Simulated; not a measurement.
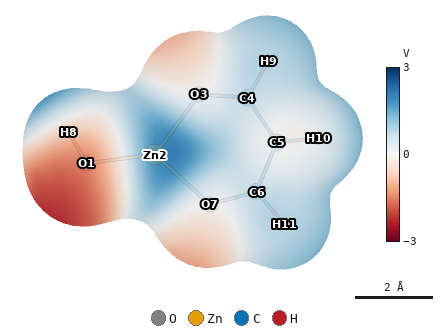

*C3H4O3Zn. The molecular electrostatic potential painted on the density surface at 0.002 e/bohr³, seen at a tilt; red is negative and blue positive.*

Geometry: PBE0-D4/def2-TZVP.

The calculation used RKS PBE0-D4/def2-TZVPP.

```xyz
11

O    -0.6147   -3.2932    0.5342
Zn   -0.2916   -1.5533    0.2380
O     0.1702   -0.0497    1.3951
C     0.3542    1.1157    0.9465
C     0.2709    1.5372   -0.3777
C    -0.0402    0.7021   -1.4472
O    -0.2921   -0.5343   -1.4102
H    -0.5516   -3.5402    1.4581
H     0.6087    1.8758    1.6970
H     0.4603    2.5810   -0.5890
H    -0.0740    1.1588   -2.4448
```

> Where is the surface potential most negative and most positive?

The most negative region (about −2.2 V, or −51 kcal/mol for a unit charge) lies over O1, the most positive (about +2.0 V, or +46 kcal/mol for a unit charge) over Zn2. O1 is a likely acceptor of a hydrogen bond.

The PBE0-D4/def2-TZVPP single point behind this (11 atoms in its input) took 6.5 s on 4 threads of Arm Neoverse V1. The command was `dft run in.yaml --threads 4 --pin off --events-out ev --progress --plain --max-ram 11315MiB`. The host was shared with other jobs. The program was a development build.
